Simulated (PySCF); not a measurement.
Molecule: C₃H₅N₃, SMILES Cn1cncn1.

```xyz
11

C     -1.5491    -0.1543    -0.4462
N     -0.1709    -0.0544    -0.0476
C      0.6088     1.0408     0.0658
N      1.8153     0.6989     0.4618
C      1.7171    -0.6458     0.5786
N      0.5308    -1.1433     0.2792
H     -2.1463    -0.5982     0.3626
H     -1.9300     0.8505    -0.6687
H     -1.6397    -0.7838    -1.3425
H      0.2516     2.0479    -0.1500
H      2.5426    -1.2836     0.8940
```

GIAO shifts, PBE0/pcSseg-1 (IEF-PCM chloroform) in PySCF, at a PBE0-D3(BJ)/def2-SVP geometry (no frequency check), against TMS for ¹H and NH₃ for ¹⁵N computed at the same level (¹⁵N: a single molecule, while the usual scales start at liquid NH₃ or nitromethane; multiply bonded nitrogen can come out tens of ppm too deshielded). fully decoupled, line heights follow the number of nuclei, widths are arbitrary (no quadrupolar broadening); values of one conformer, averaged over methyl-type rotors and exact or near symmetry.

**Which ¹H signals does it give?**

3 signals.


```csv
δ (ppm),nuclei,atoms
8.01,1,H10
7.87,1,H11
3.91,3,"H7, H8, H9"
```

**Predict the ¹⁵N spectrum.**

3 signals.


```
δ (ppm)  nuclei  atoms
  331.0       1     N6
  284.1       1     N4
  241.1       1     N2
```

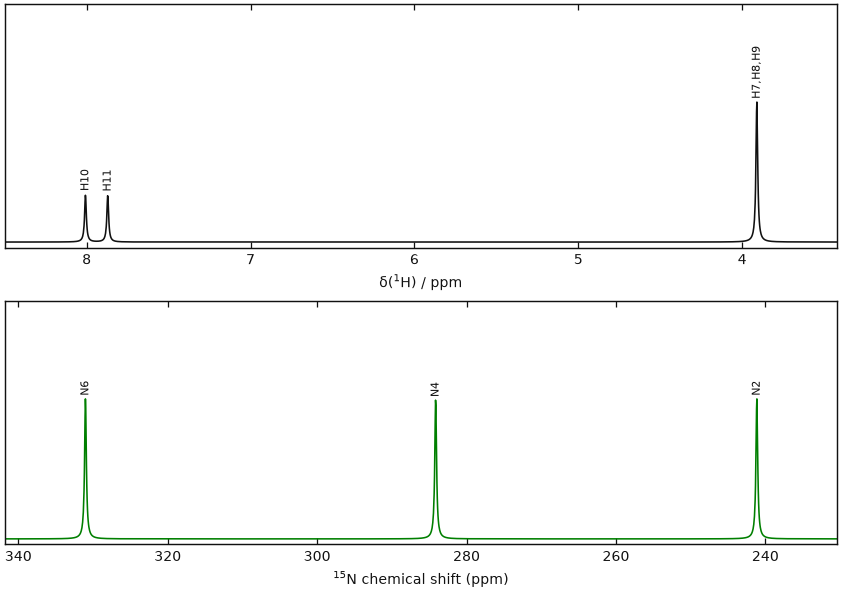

Run time: the PBE0/pcSseg-1 NMR shielding run behind this (11 atoms in its input) took 6.1 s on one thread of Intel Xeon 6975P-C, with a peak memory of 0.66 GiB. The host was shared with other jobs.
